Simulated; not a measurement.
Input

```
crystal:
  lattice:
    - [3.1742274701, 0.0, 0.0]
    - [-1.587113735, 2.7489616265, 0.0]
    - [0.0, 0.0, 24.2186763675]
  atoms:
    - { symbol: Mo, position: [0.0, 0.0, 0.2599897096] }
    - { symbol: S, position: [0.3333333333, 0.6666666667, 0.3241385228] }
    - { symbol: Se, position: [0.6666666667, 0.3333333333, 0.1858070165] }
    - { symbol: Mo, position: [-0.3333333333, 0.8333333333, 0.5278740557] }
    - { symbol: S, position: [0.0, 1.5, 0.5922562528] }
    - { symbol: Se, position: [0.3333333333, 1.1666666667, 0.4538437649] }
basis:
  ecutwfc: 420
kpoints:
  mp_grid: { grid: [12, 12, 1] }
hamiltonian:
  xc: pbe
  dispersion: d3bj
scf:
  occupations: { method: gaussian, width: 0.1 }
output:
  forces: true
  eigenvalues: true
  write_density: true
  write_potential: true
  elf: true
  volumetric_format: npy
relax:
  adjacent_minimum: "off"
  f_tol: 0.003
  max_steps: 20
  constraints: [{ site: 2 }, { sites: [0, 1, 3, 4, 5], fix: xy }]
efield:
  axis: 3
  dipole_correction: true
  ramp_width: 0.04
```

Run with:

```sh
dft run input.yaml --threads 1 --pin off --max-ram 3072MiB --backend cpu --events-out ev --progress --plain --runs-dir out
```

The fields are those of the relaxed geometry.

Computed without spin polarisation.

Theory: DFT PBE+D3(BJ), scalar-relativistic, plane waves, PAW.

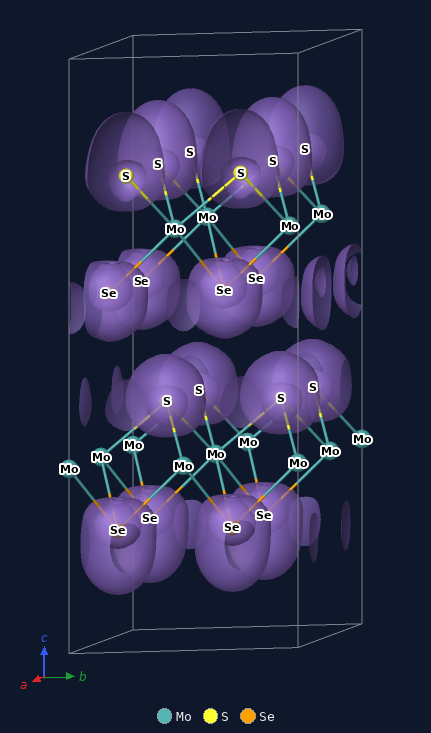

MoSeS (slab). Isosurface of the electron localisation function at 0.7 (purple), seen slightly off an axis. Only the valence region is drawn (cores and ρ < 0.01 e/Å³ removed). Sticks mark near contacts.

### Identify the bonds, lone pairs and shells in this picture.

The ELF exceeds this value in two regions wrapped around S (the valence shell of each) and two regions wrapped around Se (the valence shell of each), counted in one cell of 6 atoms. Counts are for one cell; the picture repeats the cell along the surface. Profiles from the grid: Mo–S (2.40 Å): the ELF peaks at about 0.85 in the valence shell of S, 0.8 Å from its nucleus, and is about 0.40 at the midpoint. Mo–Se (2.56 Å): the ELF is about 0.40 at the midpoint.

### Does the calculation make it a metal, or give it a gap?

It is metallic or semimetallic at this level of theory: no gap opens.

Run time: the PBE+D3(BJ) relaxation behind this (6 atoms in its input) took 6.5 min of wall time on one thread of AMD EPYC 7R43 (Zen 3), with a peak memory of 0.64 GiB. The host was shared, so the time is rough. The program was a development build.
